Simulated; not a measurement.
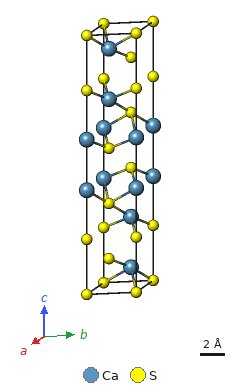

A crystal of Ca2S3 (built on the tetradymite_166 type), before the relaxation. The picture is a ball-and-stick view of the conventional cell (3 times the calculation's cell), seen slightly off an axis. Lengths and directions refer to the drawn axes.

Case: tetradymite type (R-3m, No. 166).

Level of theory: DFT PBE, scalar-relativistic, plane waves, PAW.

The input:
```yaml
crystal:
  lattice:
    - [2.1519638053, 1.2424368823, 7.6263894944]
    - [-2.1519638053, 1.2424368823, 7.6263894944]
    - [0.0, -2.4848737646, 7.6263894944]
  atoms:
    - { symbol: Ca, position: [0.4023934042, 0.4023934042, 0.4023934042] }
    - { symbol: Ca, position: [0.5976065958, 0.5976065958, 0.5976065958] }
    - { symbol: S, position: [0.0, 0.0, 0.0] }
    - { symbol: S, position: [0.2127365672, 0.2127365672, 0.2127365672] }
    - { symbol: S, position: [0.7872634328, 0.7872634328, 0.7872634328] }
basis:
  ecutwfc: 420
kpoints:
  mp_grid: { grid: [12, 12, 12] }
hamiltonian:
  xc: pbe
scf:
  occupations: { method: gaussian, width: 0.1 }
output:
  forces: true
  stress: true
  eigenvalues: true
relax:
  adjacent_minimum: "off"
  f_tol: 0.01
  max_steps: 80
  cell: { stress_tol: 0.05 }
```

Run as
```bash
dft run input.yaml --threads 1 --pin off --max-ram 2560MiB --backend cpu --events-out ev --progress --plain --runs-dir out
```

> What does the optimiser find from here?

The largest moves relative to the cell, 0.005 Å, are those of S4 and S5. S5 goes along −c. Largest moves by element: S 0.005 Å, Ca 0.001 Å. Cell: a = b 4.304 → 4.308 Å (+0.1 %), c 22.879 → 22.733 Å (−0.6 %). Volume −0.5 %. The space group stays R-3m (No. 166). After 2 accepted moves (3 points after the start) the energy has fallen by 0.1 meV per atom. The largest force component goes from 0.012 to 0.0095 eV/Å. The pressure goes from −0.15 to 0.03 GPa. The SCF was repeated once at an unchanged geometry on a basis and grid sized afresh for the cell, which shifted the energy by less than 0.05 meV per atom at most. The run took 57 s on 1 thread of Intel(R) Xeon(R) 6975P-C (Granite Rapids) (shared host), peak memory 0.74 GiB.

The structure at the end:

```
Ca S
1.0
     2.15390    1.24355    7.57753
    -2.15390    1.24355    7.57753
     0.00000   -2.48711    7.57753
Ca S
2 3
Direct
  0.40244 0.40244 0.40244
  0.59756 0.59756 0.59756
  0.00000 0.00000 0.00000
  0.21294 0.21294 0.21294
  0.78706 0.78706 0.78706
```

Limits of the set-up: without a dispersion correction the spacing of layers or molecules that only dispersion holds together is unreliable.
